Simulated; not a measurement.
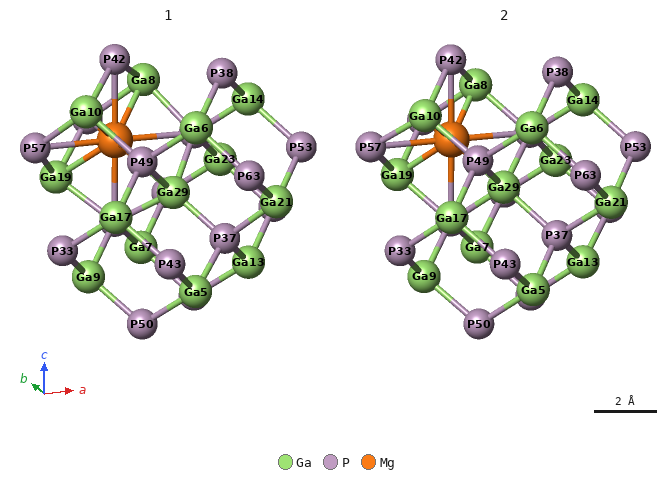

Two geometries of a defect cell of composition Ga$_{32}$P$_{32}$Mg (cell charge +2), drawn at one scale. One is the start of a relaxation, the other its converged end. Style: ball-and-stick. Shown: the atoms within 5.0 Å of the atom that moves most (axes of the cell of the calculation (origin shifted)), slightly off an axis.

Computed with an electronic-structure code, DFT, PBEsol, PAW, plane waves. Set-up: plane-wave cutoff 420 eV; k-point mesh 1 × 1 × 1; mesh shifted by (0.25, 0.25, 0.25); no spin polarisation; atoms relaxed in a fixed cell; force threshold 0.03 eV/Å; at most 80 steps.

> Which one is relaxed?

Structure 1 is the relaxed one. A Ga atom moves most: 0.26 Å along [1 −1 −1]. Largest moves by element: Ga 0.26 Å, P 0.19 Å, Mg 0.02 Å. The lattice vectors keep their values. Among the contacts that change: Ga–Mg 2.320 → 2.586 Å, Ga–Mg 2.369 → 2.582 Å, Ga–P 2.275 → 2.436 Å, Ga–P 2.293 → 2.445 Å. Bond angles that change, for instance: Ga–P–Ga 108.7° → 120.1°, Ga–P–Ga 109.1° → 119.4°, Ga–P–Ga 110.0° → 119.4°. Over 3 geometry steps the energy falls by 1.838 eV per cell of the calculation. Largest force component: 2.2 eV/Å at the start, 0.012 eV/Å at the end.

Limits of the set-up: the cell is charged, on a uniform background, and energies carry no finite-size correction.

The PBEsol relaxation behind this (65 atoms in its input) took 5.4 s (wall time) on one NVIDIA GB200 GPU, with 8 threads of Arm Neoverse V2. Launch command: `dft run in.yaml --threads 8 --pin off --max-ram 118750MiB --runs-dir r --events-out ev --progress --plain --backend cuda --devices 0, --max-vram 170GiB`. The host was shared, and the program was a development build.
